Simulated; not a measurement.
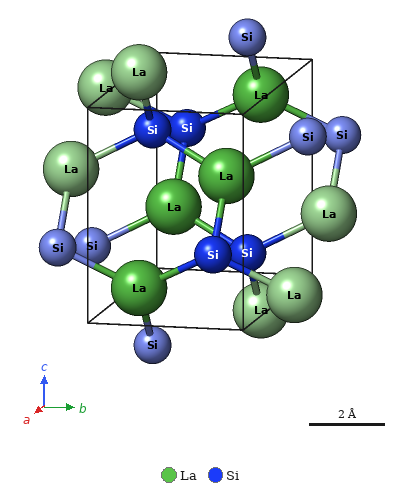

The input geometry (ball-and-stick view of the cell of the calculation, seen slightly off an axis; neighbours outside the cell are drawn fainter). An atom can appear more than once, as a periodic image.

**LaSi: single-point calculation**

System: LaSi (Pnma, 8 atoms in the cell).
Method: DFT PBE, scalar-relativistic, plane waves, PAW, no spin polarisation.

The structure was built on a prototype by a generator; it need not be a known phase. Figures and captions count atoms from 1; the log counts them from 0 in places.

Input
```yaml
crystal:
  lattice:
    - [8.01099958, 0.0, 0.0]
    - [0.0, 4.29488713, 0.0]
    - [0.0, 0.0, 5.90875001]
  atoms:
    - { symbol: La, position: [0.82, 0.25, 0.125] }
    - { symbol: La, position: [0.32, 0.25, 0.375] }
    - { symbol: La, position: [0.18, 0.75, 0.875] }
    - { symbol: La, position: [0.68, 0.75, 0.625] }
    - { symbol: Si, position: [0.125, 0.25, 0.69] }
    - { symbol: Si, position: [0.625, 0.25, 0.81] }
    - { symbol: Si, position: [0.875, 0.75, 0.31] }
    - { symbol: Si, position: [0.375, 0.75, 0.19] }
basis:
  ecutwfc: 420
kpoints:
  mp_grid: { grid: [2, 4, 4] }
hamiltonian:
  xc: pbe
scf:
  occupations: { method: gaussian, width: 0.1 }
output:
  forces: true
  stress: true
  eigenvalues: true
```

Hardware: 8 threads of Arm Neoverse V1, 24 GiB of memory available, shared host.

Command:
```bash
dft run input.yaml --threads 8 --pin off --max-ram 14336MiB --backend cpu --events-out ev --progress --plain --runs-dir out
```

What the program printed
```
Engine: dft, aarch64-unknown-linux-gnu
Pseudopotentials: kind: paw
Pseudopotential: La, paw, valence charge 11, recommended cutoff 420 eV (normal), La.paw
Pseudopotential: Si, paw, valence charge 4, recommended cutoff 420 eV (normal), Si.paw
Functional definition: PBE
  parameter kappa = 0.804
  parameter beta = 0.06672455060314922
  exchange = pbe_x(kappa = kappa, mu = beta*pi^2/3)
  correlation = pbe_c(beta = beta)
Crystal: 8 atoms, lattice volume = 203.298 Å³
Basis set: ecut = 420 eV, 3963 PW (Γ), exchange–correlation on 108×60×80 points (8 copies of the dense FFT grid, shifted against one another)
Bands: 38, of which v1, the nominal top of the filled ones, is band 30 counted from 1 (29 counted from 0)
Symmetry: 8 space group operations
Space group: Pnma (ITA 62), of the structure as read, at distance tolerance 5.9e-5 Å
k-points: 18 of 32
Non-local potential: La, projectors of the file, l = 0: 3, l = 1: 2, l = 2: 2, l = 3: 3
Non-local potential: Si, projectors of the file, l = 0: 2, l = 1: 2, l = 2: 2
PAW form: soft (Blöchl's): semilocal exchange-correlation on the pseudo side does not see the compensation charge
PAW one-centre angular grid: La, 590 points (default); XC on 64 Gauss nodes
PAW one-centre angular grid: Si, 110 points (default); XC on 64 Gauss nodes
Initial density: superposition of atomic densities (neutral atoms: chi_scale 0, normalization atom), corrected by the library's trained network
Initial wavefunctions: pseudopotential atomic-orbital guess
Functional: x = pbe(κ = 0.804, μ = 0.2195149727645171), c = pbe(β = 0.06672455060314922)
SCF iter   1: F=—  HF=-27532.445044 eV  |F-HF|=—  |Δ(HF+E_count)|=         —  Δρ=4.53e-3  dr2=4.04e-2  ethr=1.77e-3  ⟨swp⟩=7.6  Hψ=3787  notcnv=0
preconditioner: auto → Kerker (q_TF=auto, 2.226 Å⁻¹)  [metal: Δε(μ)=0.064 eV  Ē_g=10.081 eV  σ=0.100 eV  W_gap=0.35  n_scr=38 (ndim 8)  ℏωp=18.8 eV  f_vac=0.000  D(μ)=7.64/eV (n_scr^D=60)]
SCF iter   2: F=—  HF=-27532.443408 eV  |F-HF|=—  |Δ(HF+E_count)|=   1.64e-3  Δρ=2.67e-3  dr2=1.45e-2  ethr=6.73e-5  ⟨swp⟩=2.1  Hψ=1131  notcnv=0
SCF iter   3: F=—  HF=-27532.443114 eV  |F-HF|=—  |Δ(HF+E_count)|=   2.94e-4  Δρ=3.99e-4  dr2=4.25e-4  ethr=2.42e-5  ⟨swp⟩=2.6  Hψ=1058  notcnv=0
SCF iter   4: F=—  HF=-27532.443165 eV  |F-HF|=—  |Δ(HF+E_count)|=   5.16e-5  Δρ=1.60e-4  dr2=7.49e-5  ethr=7.08e-7  ⟨swp⟩=2.4  Hψ=976  notcnv=0
SCF iter   5: F=—  HF=-27532.443186 eV  |F-HF|=—  |Δ(HF+E_count)|=   2.08e-5  Δρ=3.67e-5  dr2=4.16e-6  ethr=1.25e-7  ⟨swp⟩=2.4  Hψ=1000  notcnv=0
SCF iter   6: F=—  HF=-27532.443187 eV  |F-HF|=—  |Δ(HF+E_count)|=   1.09e-6  Δρ=8.26e-6  dr2=2.24e-7  ethr=6.94e-9  ⟨swp⟩=2.3  Hψ=971  notcnv=0
SCF iter   7: F=-27532.443187 eV  HF=-27532.443187 eV  |F-HF|=8.29e-10  |Δ(HF+E_count)|=   4.27e-8  Δρ=2.92e-6  dr2=2.98e-8  ethr=1.67e-10  ⟨swp⟩=12.6  Hψ=3488  notcnv=0
SCF 1 converged in 7 iterations: F = -27532.443187 eV  dr2 = 2.98e-8
  greatest PAW one-centre occupation: 0.971 electrons in one spin orbital (limit 2), on the La atom at site 3 (counted from 0), in its partial waves of l = 0
```

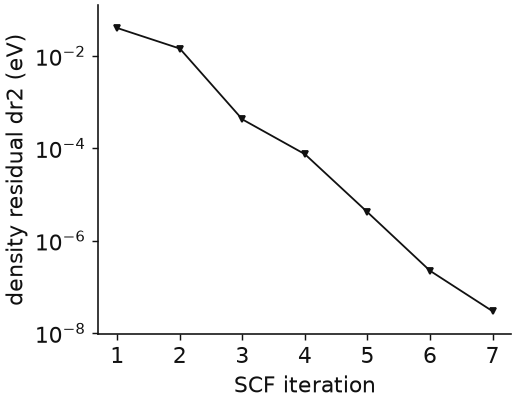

Convergence of the self-consistent field: density residual dr2 against the SCF iteration. The residual falls at every step.

```
SCF converged after 7 iterations
Free energy (F): -27532.443187 eV
Harris-Foulkes:  -27532.443187 eV  (|F-HF|=8.29e-10)
Internal energy: -27532.404000 eV  (E = F + TS)
E sigma→0 (E₀):  -27532.423594 eV
Entropy (-TS):   -0.039187 eV (-4.898 meV/atom)
Fermi energy:    10.139868 eV
--- Per-component energies (eV) ---
  E_band       = -106.403835
  E_kinetic    = 979.453645
  E_local      = -1652.079206  (includes V_loc(G=0)·N_el)
  E_nonlocal   = 499.129997
  E_hartree    = 564.409434
  E_xc         = -796.118118
  E_vxc        = -800.513032  (∫ρ·V_xc dr)
  E_paw        = -23716.944279  (= ΣΔE_a)
  E_vpaw       = -261.214931  (= ΣTr[D̂ρ^β])
  E_aug_tail   = 0.000029  (compensation charges beyond the density's cutoff)
  E_ewald      = -3410.255502
  E_smearing   = -0.039187  (= −TS)
  E_closure    = -0.000000  (closes the sum)
  Σ components = -27532.443187   (vs F -27532.443187, Δ=0.00e0)
--- Forces (eV/Å), atoms counted from 1 ---
  atom   1  La     1.16171860     0.00000000    -0.07576037
  atom   2  La     1.16171860     0.00000000     0.07576037
  atom   3  La    -1.16171860     0.00000000     0.07576037
  atom   4  La    -1.16171860     0.00000000    -0.07576037
  atom   5  Si    -5.08830303     0.00000000     0.00359411
  atom   6  Si    -5.08830303     0.00000000    -0.00359411
  atom   7  Si     5.08830303     0.00000000    -0.00359411
  atom   8  Si     5.08830303     0.00000000     0.00359411
  max |Σ_I F_I| component: 8.88e-16 eV/Å
--- Stress (GPa, compression-positive) ---
       12.344351      -0.000000       0.000000
       -0.000000      46.846110       0.000000
        0.000000       0.000000      29.649665
  P = ⅓ Tr σ = 29.6134 GPa (296.134 kbar)
--- Band table (eV; the first three rows and the last of 18) ---
  k-point 0: bands = ["-21.7646", "-21.7030", "-21.6047", "-21.5722", "-6.6308", "-6.6257", "-6.1998", "-6.0502", "-5.8426", "-5.8271", "-5.7776", "-5.7632", "-5.6737", "-5.2903", "-5.2336", "-5.0909", "2.4777", "3.5751", "4.2638", "4.3928", "6.9806", "7.8187", "7.9952", "8.2324", "8.2585", "8.9114", "9.1370", "9.3656", "9.5532", "10.5492", "10.6657", "10.7330", "10.7678", "10.9816", "11.4185", "11.9131", "11.9648", "12.1283"]
  k-point 1: bands = ["-21.7419", "-21.6838", "-21.6290", "-21.5911", "-6.5736", "-6.4686", "-6.1410", "-6.0281", "-5.9980", "-5.8429", "-5.8425", "-5.7438", "-5.7322", "-5.3605", "-5.2195", "-5.1327", "2.8305", "3.6812", "4.0989", "4.2965", "6.9859", "7.5767", "8.1703", "8.4673", "8.5938", "8.8337", "8.9779", "9.3467", "9.6938", "10.0620", "10.5619", "10.7308", "11.0510", "11.0825", "11.2003", "11.9778", "12.1945", "12.2362"]
  k-point 2: bands = ["-21.6862", "-21.6862", "-21.6374", "-21.6374", "-6.3364", "-6.3364", "-6.1496", "-6.1496", "-5.9948", "-5.9948", "-5.8682", "-5.8682", "-5.5462", "-5.5462", "-5.1845", "-5.1845", "3.5550", "3.5550", "4.0000", "4.0000", "7.1635", "7.1635", "8.5151", "8.5151", "8.7461", "8.7461", "9.4680", "9.4680", "9.5369", "9.5369", "10.5382", "10.5382", "11.0041", "11.0041", "11.7462", "11.7462", "12.2790", "12.2790"]
  k-point 17: bands = ["-21.6373", "-21.6373", "-21.6373", "-21.6373", "-6.7503", "-6.7503", "-6.7503", "-6.7503", "-5.8097", "-5.8097", "-5.8097", "-5.8097", "-5.3326", "-5.3326", "-5.3326", "-5.3326", "4.5347", "4.5347", "4.5347", "4.5347", "8.2521", "8.2521", "8.2521", "8.2521", "9.4341", "9.4341", "9.4341", "9.4341", "10.1969", "10.1969", "10.1969", "10.1969", "11.0912", "11.0912", "11.0912", "11.0912", "12.1010", "12.1010"]
```

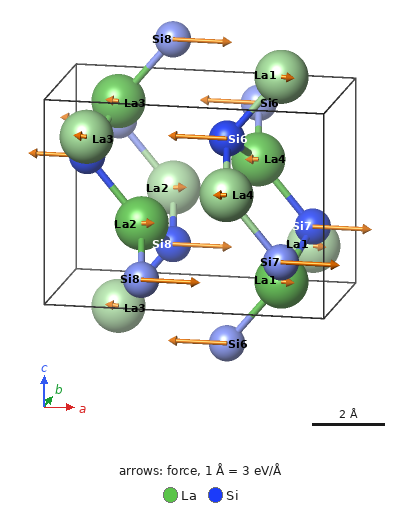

Forces on the atoms as orange arrows (ball-and-stick view of the cell of the calculation, seen slightly off an axis; neighbours outside the cell are drawn fainter; atoms are numbered from 1 in the order of the input). The largest act on all 4 Si atoms (5.09 eV/Å). The geometry is not a stationary point of this energy.

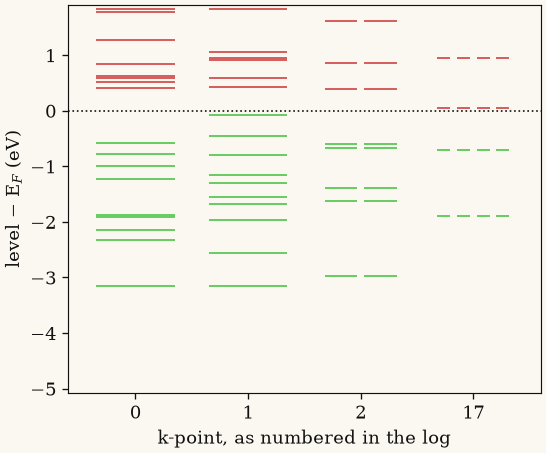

Kohn–Sham levels near the Fermi level (dotted) at the few k-points that the log prints; levels within 0.02 eV of each other stand side by side. The system is metallic on the full mesh.

Key numbers

```json
{"quantity": "outcome", "value": "converged"}
{"quantity": "space group (tolerance 0.01 Å)", "value": "Pnma (62)"}
{"quantity": "electrons treated", "value": "60"}
{"quantity": "free energy", "value": "−27532.4432 eV"}
{"quantity": "Fermi energy", "value": "10.140 eV"}
{"quantity": "gap on the k-point mesh", "value": "none (metallic)"}
{"quantity": "pressure", "value": "29.61 GPa"}
{"quantity": "largest force (length of the vector)", "value": "5.088 eV/Å"}
{"quantity": "wall time", "value": "2 s (CPU time 14 s)"}
{"quantity": "peak memory", "value": "0.84 GiB"}
```
